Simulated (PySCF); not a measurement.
```xyz
17
charge 0, multiplicity 1
B    -0.0017    0.0015   -0.0968
N    -0.0002   -0.0222    1.5731
H    -0.9544    0.0013    1.9362
H     0.5011    0.7852    1.9464
H     0.4520   -0.8679    1.9233
C     1.5668    0.0144   -0.5067
H     1.6652    0.0270   -1.6051
H     2.1210   -0.8781   -0.1599
H     2.1124    0.9046   -0.1405
C    -0.7928    1.3622   -0.4857
H    -0.8352    1.4676   -1.5827
H    -0.3054    2.2810   -0.1086
H    -1.8425    1.3787   -0.1363
C    -0.7797   -1.3551   -0.5246
H    -1.8265   -1.3954   -0.1692
H    -0.2792   -2.2790   -0.1788
H    -0.8293   -1.4264   -1.6241
```

What structure does this define?

Formula C₃H₁₂BN. Coordination: 1 B tetrahedral; 1 N tetrahedral; 3 C tetrahedral.

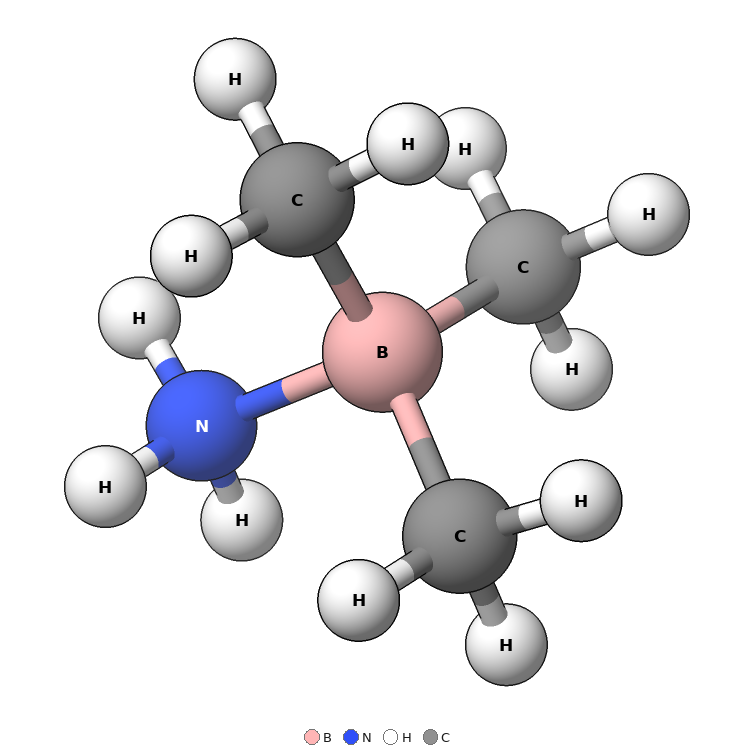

Simulated data, not a measurement (program: PySCF).

Cost: the PBE0/pcSseg-1 NMR shielding run behind this (17 atoms in its input) took 54 s on one thread of Intel Xeon at 2.5 GHz, with a peak memory of 0.78 GiB. The host was shared with other jobs.
